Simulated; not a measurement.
## Residual resistivity of an alloy: Ir(111) with 4 layers of random Ir-Pt, 2x2

Wanted: resistance against the alloy's length, first Ir(111) with 4 layers of random Ir-Pt, 2x2.

Calculated with an electronic-structure code; plane-wave DFT, PBE, PAW files; ballistic transport by layer matching (Landauer), zero bias; PAW set soft_1.

## Step 1: The structure

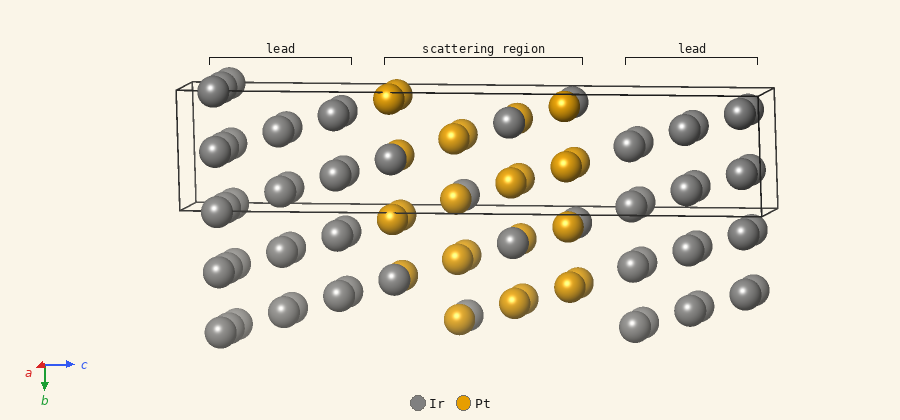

Start, viewed from the side, with the c axis across the page; iridium grey, platinum orange. 1×2×1 cells are drawn. Some periodic images of atoms are drawn too.

The cell holds 40 atoms: 28 Ir and 12 Pt. Cell: a = 5.430 Å, b = 5.430 Å, c = 22.222 Å, α = 93.5°, β = 86.5°, γ = 120.0°. It derives from Ir. Regions: lead, 24 atoms (24 Ir); scattering region, 16 atoms (12 Pt and 4 Ir). The structure is stacked along c, and the current runs across the ab planes.

## Step 2: With 4 alloy layers

In 4 layers a share of 0.75 of the sites is given to Pt at random. The layers about the cell's end stay perfect and serve as the lead. Disorder leaves little or no symmetry, which makes such runs dear. Energies from -0.05 to 0.05 eV in steps of 0.05 eV are too few for the program's thermal sum, so it prints no conductance; for a metal the transmission near the Fermi level serves, at a fraction of the cost.

input.yaml reads:

```yaml
crystal:
  lattice:
    - [5.4297315514, 0.0, 0.0]
    - [-2.7148657757, 4.7022854592, 0.0]
    - [1.3574328878, -0.7837142432, 22.1667862353]
  atoms:
    - { symbol: Ir, position: [0.9916666667, 0.0083333333, 0.05] }
    - { symbol: Ir, position: [0.9916666667, 0.5083333333, 0.05] }
    - { symbol: Ir, position: [0.4916666667, 0.0083333333, 0.05] }
    - { symbol: Ir, position: [0.4916666667, 0.5083333333, 0.05] }
    - { symbol: Ir, position: [0.1416666667, 0.3583333333, 0.15] }
    - { symbol: Ir, position: [0.1416666667, 0.8583333333, 0.15] }
    - { symbol: Ir, position: [0.6416666667, 0.3583333333, 0.15] }
    - { symbol: Ir, position: [0.6416666667, 0.8583333333, 0.15] }
    - { symbol: Ir, position: [0.2916666667, 0.2083333333, 0.25] }
    - { symbol: Ir, position: [0.2916666667, 0.7083333333, 0.25] }
    - { symbol: Ir, position: [0.7916666667, 0.2083333333, 0.25] }
    - { symbol: Ir, position: [0.7916666667, 0.7083333333, 0.25] }
    - { symbol: Pt, position: [0.9416666667, 0.0583333333, 0.35] }
    - { symbol: Ir, position: [0.9416666667, 0.5583333333, 0.35] }
    - { symbol: Pt, position: [0.4416666667, 0.0583333333, 0.35] }
    - { symbol: Pt, position: [0.4416666667, 0.5583333333, 0.35] }
    - { symbol: Pt, position: [0.0916666667, 0.4083333333, 0.45] }
    - { symbol: Ir, position: [0.0916666667, 0.9083333333, 0.45] }
    - { symbol: Pt, position: [0.5916666667, 0.4083333333, 0.45] }
    - { symbol: Pt, position: [0.5916666667, 0.9083333333, 0.45] }
    - { symbol: Pt, position: [0.2416666667, 0.2583333333, 0.55] }
    - { symbol: Pt, position: [0.2416666667, 0.7583333333, 0.55] }
    - { symbol: Ir, position: [0.7416666667, 0.2583333333, 0.55] }
    - { symbol: Pt, position: [0.7416666667, 0.7583333333, 0.55] }
    - { symbol: Pt, position: [0.8916666667, 0.1083333333, 0.65] }
    - { symbol: Pt, position: [0.8916666667, 0.6083333333, 0.65] }
    - { symbol: Ir, position: [0.3916666667, 0.1083333333, 0.65] }
    - { symbol: Pt, position: [0.3916666667, 0.6083333333, 0.65] }
    - { symbol: Ir, position: [0.0416666667, 0.4583333333, 0.75] }
    - { symbol: Ir, position: [0.0416666667, 0.9583333333, 0.75] }
    - { symbol: Ir, position: [0.5416666667, 0.4583333333, 0.75] }
    - { symbol: Ir, position: [0.5416666667, 0.9583333333, 0.75] }
    - { symbol: Ir, position: [0.1916666667, 0.3083333333, 0.85] }
    - { symbol: Ir, position: [0.1916666667, 0.8083333333, 0.85] }
    - { symbol: Ir, position: [0.6916666667, 0.3083333333, 0.85] }
    - { symbol: Ir, position: [0.6916666667, 0.8083333333, 0.85] }
    - { symbol: Ir, position: [0.8416666667, 0.1583333333, 0.95] }
    - { symbol: Ir, position: [0.8416666667, 0.6583333333, 0.95] }
    - { symbol: Ir, position: [0.3416666667, 0.1583333333, 0.95] }
    - { symbol: Ir, position: [0.3416666667, 0.6583333333, 0.95] }
kpoints:
  mp_grid: { grid: [5, 5, 1] }
hamiltonian:
  xc: pbe
  pseudopotentials: { kind: paw, paw: { folder: soft_1 } }
scf:
  occupations: { method: fermi_dirac, width: 0.1 }
output:
  transmission:
    leads: [[0, 4]]
    kmesh: [10, 10]
    e_range: [-0.05, 0.05]
    de: 0.05
  write_potential: true
  write_density: true
  volumetric_format: npy
```

Launch:

```
$ dft run input.yaml --threads 4 --pin off --max-ram 15360MiB --backend cpu --events-out ev --progress --plain --runs-dir out
```

Numbers of over 12 decimals in the logs are rounded to 6 here.

The program printed:

```text
Engine: dft, aarch64-unknown-linux-gnu
Pseudopotentials: kind: paw
Pseudopotential: Ir, paw, valence charge 17, recommended cutoff 420 eV (normal), soft_1/Ir.paw
Pseudopotential: Pt, paw, valence charge 18, recommended cutoff 420 eV (normal), soft_1/Pt.paw
Functional definition: PBE
  parameter kappa = 0.804
  parameter beta = 0.066725
  exchange = pbe_x(kappa = kappa, mu = beta*pi^2/3)
  correlation = pbe_c(beta = beta)
Crystal: 40 atoms, lattice volume = 565.966 Å³
Basis set: ecut = 420 eV, 11009 PW (Γ)
Bands: 416, of which v1, the nominal top of the filled ones, is band 346 counted from 1 (345 counted from 0)
Symmetry: 2 space group operations
Space group: C2 (ITA 5), of the structure as read, at distance tolerance 8.3e-5 Å
k-points: 9 of 25 (time reversal used)
Non-local potential: Ir, projectors of the file, l = 0: 3, l = 1: 2, l = 2: 2, l = 3: 1
Non-local potential: Pt, projectors of the file, l = 0: 3, l = 1: 2, l = 2: 2, l = 3: 1
PAW form: soft (Blöchl's): semilocal exchange-correlation on the pseudo side does not see the compensation charge
PAW one-centre angular grid: Ir, 590 points (default); XC on 64 Gauss nodes
PAW one-centre angular grid: Pt, 590 points (default); XC on 64 Gauss nodes
Initial density: superposition of atomic densities (chi_scale 0.1, normalization cell, long waves of neutral atoms (reshape's long-wave potential 3.37 eV rms, cloud 2.77 Å wide))
Initial wavefunctions: pseudopotential atomic-orbital guess
Functional: x = pbe(κ = 0.804, μ = 0.219515), c = pbe(β = 0.066725)
SCF iter   1: F=—  HF=-484565.167389 eV  |F-HF|=—  |Δ(HF+E_count)|=         —  Δρ=1.79e-1  dr2=3.39e3  ethr=3.10e-3  ⟨swp⟩=5.0  Hψ=11884  notcnv=0  defer=48
preconditioner: auto → Kerker (q_TF=auto, 2.821 Å⁻¹)  [metal: Δε(μ)=0.007 eV  Ē_g=7.793 eV  σ=0.100 eV  W_gap=0.02  n_scr=228 (ndim 8)  ℏωp=30.1 eV  f_vac=0.000  D(μ)=47.39/eV (n_scr^D=572)]
SCF iter   2: F=—  HF=-484538.708124 eV  |F-HF|=—  |Δ(HF+E_count)|=    2.65e1  Δρ=9.84e-2  dr2=1.30e3  ethr=3.10e-3  ⟨swp⟩=2.0  Hψ=5876  notcnv=0  defer=241
SCF iter   3: F=—  HF=-484526.429675 eV  |F-HF|=—  |Δ(HF+E_count)|=    1.23e1  Δρ=2.09e-2  dr2=8.48e0  ethr=3.10e-3  ⟨swp⟩=3.2  Hψ=7066  notcnv=0  defer=241
SCF iter   4: F=—  HF=-484525.724301 eV  |F-HF|=—  |Δ(HF+E_count)|=   7.05e-1  Δρ=1.18e-2  dr2=2.23e1  ethr=1.23e-3  ⟨swp⟩=2.1  Hψ=6684  notcnv=0  defer=241  recentre
SCF iter   5: F=—  HF=-484525.554297 eV  |F-HF|=—  |Δ(HF+E_count)|=   1.70e-1  Δρ=2.61e-3  dr2=1.30e0  ethr=1.23e-3  ⟨swp⟩=1.0  Hψ=3503  notcnv=0  defer=241
SCF iter   6: F=—  HF=-484525.544724 eV  |F-HF|=—  |Δ(HF+E_count)|=   9.57e-3  Δρ=7.68e-4  dr2=9.72e-3  ethr=1.88e-4  ⟨swp⟩=1.2  Hψ=3685  notcnv=0  defer=241
SCF iter   7: F=—  HF=-484525.544255 eV  |F-HF|=—  |Δ(HF+E_count)|=   4.69e-4  Δρ=1.78e-4  dr2=9.41e-4  ethr=1.41e-6  ⟨swp⟩=1.0  Hψ=3593  notcnv=0  defer=241
SCF iter   8: F=—  HF=-484525.544258 eV  |F-HF|=—  |Δ(HF+E_count)|=   2.74e-6  Δρ=6.87e-5  dr2=3.17e-4  ethr=1.36e-7  ⟨swp⟩=1.1  Hψ=3504  notcnv=0  defer=241
SCF iter   9: F=—  HF=-484525.544273 eV  |F-HF|=—  |Δ(HF+E_count)|=   1.47e-5  Δρ=2.66e-5  dr2=5.78e-5  ethr=4.58e-8  ⟨swp⟩=1.0  Hψ=3503  notcnv=0  defer=241
SCF iter  10: F=—  HF=-484525.545025 eV  |F-HF|=—  |Δ(HF+E_count)|=   7.53e-4  Δρ=4.91e-6  dr2=3.76e-6  ethr=8.35e-9  ⟨swp⟩=1.0  Hψ=3687  notcnv=0  defer=241
SCF iter  11: F=-484525.545025 eV  HF=-484525.545025 eV  |F-HF|=4.96e-8  |Δ(HF+E_count)|=   4.17e-8  Δρ=9.67e-7  dr2=5.21e-8  ethr=1.45e-11  ⟨swp⟩=8.3  Hψ=12446  notcnv=0
SCF 1 converged in 11 iterations: F = -484525.545025 eV  dr2 = 5.21e-8
  greatest PAW one-centre occupation: 1.000 electrons in one spin orbital (limit 2), on the Pt atom at site 25 (counted from 0), in its partial waves of l = 0
transmission: 208 of 2080 steps passed
transmission: 416 of 2080 steps passed
[...]
transmission: 2080 of 2080 steps passed
SCF converged after 11 iterations
Free energy (F): -484525.545025 eV
Harris-Foulkes:  -484525.545025 eV  (|F-HF|=4.96e-8)
Internal energy: -484524.108560 eV  (E = F + TS)
E sigma→0 (E₀):  -484524.826793 eV
Entropy (-TS):   -1.436465 eV (-35.912 meV/atom)
Fermi energy:    25.750240 eV
--- Per-component energies (eV) ---
  E_band       = -3490.929880
  E_kinetic    = 22335.263796
  E_local      = -47552.671933  (includes V_loc(G=0)·N_el)
  E_nonlocal   = 7767.319648
  E_hartree    = 18055.170881
  E_xc         = -9259.589463
  E_vxc        = -10478.105850  (∫ρ·V_xc dr)
  E_paw        = -373236.684764  (= ΣΔE_a)
  E_vpaw       = -11673.093631  (= ΣTr[D̂ρ^β])
  E_aug_tail   = 0.022494  (compensation charges beyond the density's cutoff)
  E_ewald      = -102632.939219
  E_smearing   = -1.436465  (= −TS)
  E_closure    = 0.000000  (closes the sum)
  Σ components = -484525.545025   (vs F -484525.545025, Δ=0.00e0)
--- Band table (eV; the first three rows and the last of 9) ---
  k-point 0: bands = [... 342 lower, 26.2830, 26.2882, 26.3675, 26.4135, 26.4395, 26.4396, 26.4628, 26.5133, ... 66 higher]
  k-point 1: bands = [... 342 lower, 25.9552, 25.9681, 25.9828, 26.0192, 26.0328, 26.0591, 26.0740, 26.1047, ... 66 higher]
  k-point 2: bands = [... 342 lower, 25.1838, 25.2176, 25.2686, 25.4170, 25.4811, 25.5359, 25.6686, 25.7375, ... 66 higher]
  k-point 8: bands = [... 342 lower, 25.2142, 25.2439, 25.2889, 25.3491, 25.4971, 25.5367, 25.6958, 25.7160, ... 66 higher]
--- Transmission ---
  basis      : 223 plane waves across, 40 finite elements along
  points     : 52, standing for a mesh of 10 x 10
  energies   : 3 from -0.050000 to 0.050000 eV about the Fermi level, 0.050000 eV apart; the leads are filled to 0.000000 eV, and channels, transmission and decay are at 0.000000 eV
  crystal 0  : Ir4, at the sites [0, 4], period 2.2167 Å, over 13.30 Å; its Hamiltonian steps by up to 18.3 meV
    offset         : up to 0.0000 Å between an atom of the period and one for which it stands
    channels       : 5.980000e0 a spin
    conductance    : none, the energies end too early or step too widely for 300 K: set another output.transmission.e_range or a lower de, or, where they end at an eighth of basis.ecutwfc, a higher one
  junction   : crystal 0 to crystal 0, 0.70 to 20.65 Å
    transmission   : 3.628561e0 a spin
    conductance    : none, the energies end too early or step too widely for 300 K: set another output.transmission.e_range or a lower de, or, where they end at an eighth of basis.ecutwfc, a higher one
```

Elapsed: 6.1 min, on 4 threads of Arm Neoverse V2, shared host; peak memory 4.8 GiB; 23 min of CPU time.

The column dr2 measures how far the density is from self-consistency, as an energy; F and HF (Harris–Foulkes) agree once it is small.

Numbers from this step:

| Quantity | Value |
| --- | --- |
| free energy | -484525.5450 eV |
| energy at zero smearing | -484524.8268 eV |
| Fermi energy | 25.75 eV |
| cell area | 25.53 Å² |
| transmission per spin nearest the Fermi level | 3.629 |
| open channels per spin nearest the Fermi level | 5.98 |
| step of the lead's potential | 18.3 meV |

Per spin. The transmission, zone mean by energy, zero at the Fermi level:

| energy (eV) | transmission, zone mean |
| --- | --- |
| -0.0500 | 3.72 |
| 0.0000 | 3.63 |
| 0.0500 | 3.65 |

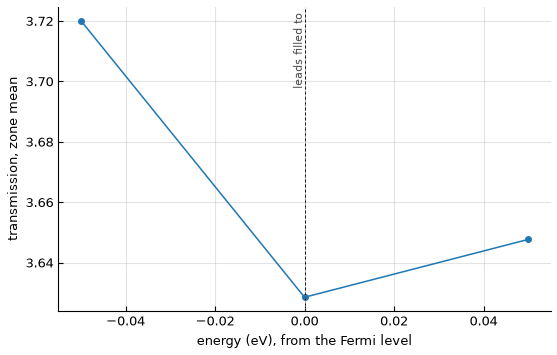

Transmission, zone mean against energy.

Per spin. Open channels, zone mean, lead against energy, zero at the Fermi level:

| energy (eV) | open channels, zone mean, lead |
| --- | --- |
| -0.0500 | 5.9 |
| 0.0000 | 5.98 |
| 0.0500 | 6.26 |

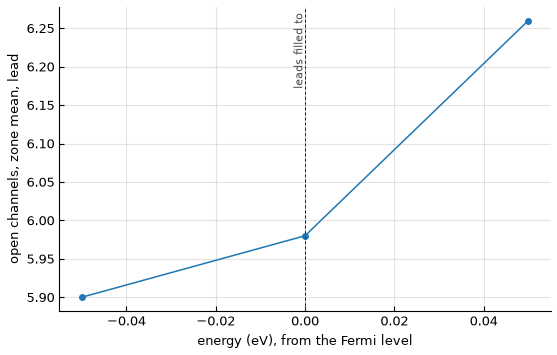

Open channels, zone mean, lead against energy.

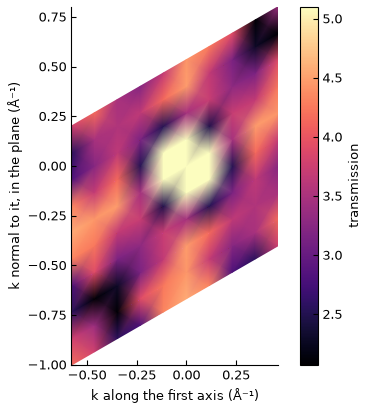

Transmission over k1 and k2. At 0.0000 eV from the Fermi level.

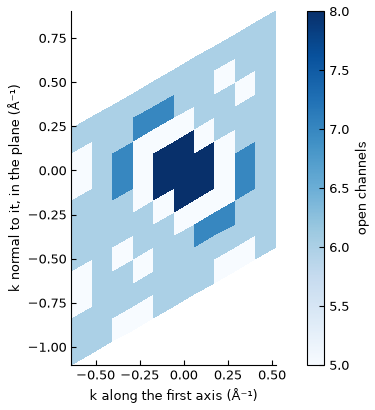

Open channels over k1 and k2. At 0.0000 eV from the Fermi level.

Over the solved energies the transmission per spin lies between 3.63 and 3.72, out of 6.05 channels of the lead on average (up to 6.26).

## Step 3: With 8 alloy layers

System of this step: Ir(111) with 8 layers of random Ir-Pt, 2x2. The cell holds 56 atoms: 32 Ir and 24 Pt. Cell: a = 5.430 Å, b = 5.430 Å, c = 31.073 Å, α = 87.5°, β = 92.5°, γ = 120.0°. It derives from Ir. Regions: lead, 24 atoms (24 Ir); scattering region, 32 atoms (8 Ir and 24 Pt). The structure is stacked along c, and the current runs across the ab planes.

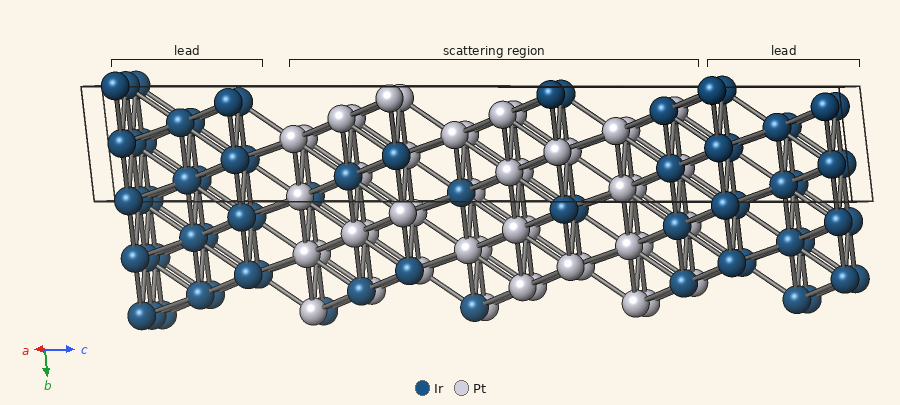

The cell of this step (iridium blue, platinum light grey). 1×2×1 cells are drawn. Some periodic images of atoms are drawn too.

input.yaml reads:

```yaml
crystal:
  lattice:
    - [5.4297315514, 0.0, 0.0]
    - [-2.7148657757, 4.7022854592, 0.0]
    - [-1.3574328878, 0.7837142432, 31.0335007294]
  atoms:
    - { symbol: Ir, position: [0.005952381, 0.994047619, 0.0357142857] }
    - { symbol: Ir, position: [0.005952381, 0.494047619, 0.0357142857] }
    - { symbol: Ir, position: [0.505952381, 0.994047619, 0.0357142857] }
    - { symbol: Ir, position: [0.505952381, 0.494047619, 0.0357142857] }
    - { symbol: Ir, position: [0.1845238095, 0.3154761905, 0.1071428571] }
    - { symbol: Ir, position: [0.1845238095, 0.8154761905, 0.1071428571] }
    - { symbol: Ir, position: [0.6845238095, 0.3154761905, 0.1071428571] }
    - { symbol: Ir, position: [0.6845238095, 0.8154761905, 0.1071428571] }
    - { symbol: Ir, position: [0.3630952381, 0.1369047619, 0.1785714286] }
    - { symbol: Ir, position: [0.3630952381, 0.6369047619, 0.1785714286] }
    - { symbol: Ir, position: [0.8630952381, 0.1369047619, 0.1785714286] }
    - { symbol: Ir, position: [0.8630952381, 0.6369047619, 0.1785714286] }
    - { symbol: Ir, position: [0.0416666667, 0.9583333333, 0.25] }
    - { symbol: Pt, position: [0.0416666667, 0.4583333333, 0.25] }
    - { symbol: Pt, position: [0.5416666667, 0.9583333333, 0.25] }
    - { symbol: Pt, position: [0.5416666667, 0.4583333333, 0.25] }
    - { symbol: Pt, position: [0.2202380952, 0.2797619048, 0.3214285714] }
    - { symbol: Pt, position: [0.2202380952, 0.7797619048, 0.3214285714] }
    - { symbol: Pt, position: [0.7202380952, 0.2797619048, 0.3214285714] }
    - { symbol: Ir, position: [0.7202380952, 0.7797619048, 0.3214285714] }
    - { symbol: Pt, position: [0.3988095238, 0.1011904762, 0.3928571429] }
    - { symbol: Pt, position: [0.3988095238, 0.6011904762, 0.3928571429] }
    - { symbol: Pt, position: [0.8988095238, 0.1011904762, 0.3928571429] }
    - { symbol: Ir, position: [0.8988095238, 0.6011904762, 0.3928571429] }
    - { symbol: Pt, position: [0.0773809524, 0.9226190476, 0.4642857143] }
    - { symbol: Pt, position: [0.0773809524, 0.4226190476, 0.4642857143] }
    - { symbol: Ir, position: [0.5773809524, 0.9226190476, 0.4642857143] }
    - { symbol: Pt, position: [0.5773809524, 0.4226190476, 0.4642857143] }
    - { symbol: Pt, position: [0.255952381, 0.244047619, 0.5357142857] }
    - { symbol: Pt, position: [0.255952381, 0.744047619, 0.5357142857] }
    - { symbol: Pt, position: [0.755952381, 0.244047619, 0.5357142857] }
    - { symbol: Pt, position: [0.755952381, 0.744047619, 0.5357142857] }
    - { symbol: Ir, position: [0.4345238095, 0.0654761905, 0.6071428571] }
    - { symbol: Pt, position: [0.4345238095, 0.5654761905, 0.6071428571] }
    - { symbol: Ir, position: [0.9345238095, 0.0654761905, 0.6071428571] }
    - { symbol: Pt, position: [0.9345238095, 0.5654761905, 0.6071428571] }
    - { symbol: Pt, position: [0.1130952381, 0.8869047619, 0.6785714286] }
    - { symbol: Pt, position: [0.1130952381, 0.3869047619, 0.6785714286] }
    - { symbol: Pt, position: [0.6130952381, 0.8869047619, 0.6785714286] }
    - { symbol: Pt, position: [0.6130952381, 0.3869047619, 0.6785714286] }
    - { symbol: Pt, position: [0.2916666667, 0.2083333333, 0.75] }
    - { symbol: Pt, position: [0.2916666667, 0.7083333333, 0.75] }
    - { symbol: Ir, position: [0.7916666667, 0.2083333333, 0.75] }
    - { symbol: Ir, position: [0.7916666667, 0.7083333333, 0.75] }
    - { symbol: Ir, position: [0.4702380952, 0.0297619048, 0.8214285714] }
    - { symbol: Ir, position: [0.4702380952, 0.5297619048, 0.8214285714] }
    - { symbol: Ir, position: [0.9702380952, 0.0297619048, 0.8214285714] }
    - { symbol: Ir, position: [0.9702380952, 0.5297619048, 0.8214285714] }
    - { symbol: Ir, position: [0.1488095238, 0.8511904762, 0.8928571429] }
    - { symbol: Ir, position: [0.1488095238, 0.3511904762, 0.8928571429] }
    - { symbol: Ir, position: [0.6488095238, 0.8511904762, 0.8928571429] }
    - { symbol: Ir, position: [0.6488095238, 0.3511904762, 0.8928571429] }
    - { symbol: Ir, position: [0.3273809524, 0.1726190476, 0.9642857143] }
    - { symbol: Ir, position: [0.3273809524, 0.6726190476, 0.9642857143] }
    - { symbol: Ir, position: [0.8273809524, 0.1726190476, 0.9642857143] }
    - { symbol: Ir, position: [0.8273809524, 0.6726190476, 0.9642857143] }
kpoints:
  mp_grid: { grid: [5, 5, 1] }
hamiltonian:
  xc: pbe
  pseudopotentials: { kind: paw, paw: { folder: soft_1 } }
scf:
  occupations: { method: fermi_dirac, width: 0.1 }
output:
  transmission:
    leads: [[0, 4]]
    kmesh: [10, 10]
    e_range: [-0.05, 0.05]
    de: 0.05
  write_potential: true
  write_density: true
  volumetric_format: npy
```

The program printed:

```text
[...]
Crystal: 56 atoms, lattice volume = 792.352 Å³
Basis set: ecut = 420 eV, 15385 PW (Γ)
Bands: 586, of which v1, the nominal top of the filled ones, is band 488 counted from 1 (487 counted from 0)
Symmetry: 1 space group operations
[...]
k-points: 13 of 25 (time reversal used)
[...]
SCF iter   1: F=—  HF=-682629.175734 eV  |F-HF|=—  |Δ(HF+E_count)|=         —  Δρ=1.91e-1  dr2=9.97e3  ethr=3.10e-3  ⟨swp⟩=5.0  Hψ=24036  notcnv=0  defer=108
[...]
SCF iter  12: F=-682567.298265 eV  HF=-682567.298265 eV  |F-HF|=1.79e-8  |Δ(HF+E_count)|=   6.87e-9  Δρ=3.60e-7  dr2=1.84e-8  ethr=1.02e-11  ⟨swp⟩=8.5  Hψ=21483  notcnv=0
SCF 1 converged in 12 iterations: F = -682567.298265 eV  dr2 = 1.84e-8
[...]
transmission: 293 of 2912 steps passed
transmission: 585 of 2912 steps passed
[...]
transmission: 2912 of 2912 steps passed
SCF converged after 12 iterations
Free energy (F): -682567.298265 eV
[...]
Internal energy: -682565.124669 eV  (E = F + TS)
E sigma→0 (E₀):  -682566.211467 eV
Entropy (-TS):   -2.173596 eV (-38.814 meV/atom)
Fermi energy:    25.703949 eV
[...]
--- Band table (eV; the first three rows and the last of 13) ---
  k-point 0: bands = [... 484 lower, 26.2130, 26.2601, 26.2784, 26.3281, 26.3371, 26.3541, 26.3643, 26.3868, ... 94 higher]
  k-point 1: bands = [... 484 lower, 25.8764, 25.8954, 25.9065, 25.9269, 25.9323, 25.9473, 25.9662, 25.9840, ... 94 higher]
  k-point 2: bands = [... 484 lower, 25.2585, 25.3109, 25.4173, 25.4740, 25.5157, 25.5922, 25.6476, 25.6669, ... 94 higher]
  k-point 12: bands = [... 484 lower, 25.5647, 25.5907, 25.6184, 25.6482, 25.6772, 25.7339, 25.7740, 25.7871, ... 94 higher]
--- Transmission ---
  basis      : 223 plane waves across, 56 finite elements along
  points     : 52, standing for a mesh of 10 x 10
[...]
channels       : 5.780000e0 a spin
[...]
junction   : crystal 0 to crystal 0, 0.70 to 29.51 Å
    transmission   : 3.102660e0 a spin
[...]
```

The job ended after 14 min (4 threads; peak memory 9 GiB; 52 min of CPU time).

Numbers from this step:

| Property | Result |
| --- | --- |
| free energy | -682567.2983 eV |
| energy at zero smearing | -682566.2115 eV |
| Fermi energy | 25.70 eV |
| transmission per spin nearest the Fermi level | 3.103 |
| open channels per spin nearest the Fermi level | 5.78 |
| step of the lead's potential | 19.5 meV |

Per spin. The transmission, zone mean by energy, zero at the Fermi level:

| energy (eV) | transmission, zone mean |
| --- | --- |
| -0.0500 | 3.18 |
| 0.0000 | 3.10 |
| 0.0500 | 3.12 |

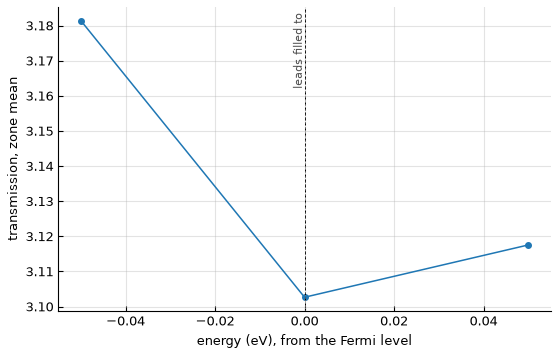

Transmission, zone mean, plotted against energy.

Over the solved energies the transmission per spin lies between 3.10 and 3.18, out of 5.94 channels of the lead on average (up to 6.14).

(Continued in part 2 of 2.)

[Logs are printed without paths, hosts, clocks, repeated set-up lines and the standing remarks that a program may print on its own settings, such as how far it seeks lower states.]

[Hosts, paths, dates, database ids (printed as entryN), source tags and the programs' standing remarks are cut or masked in the printed files.]
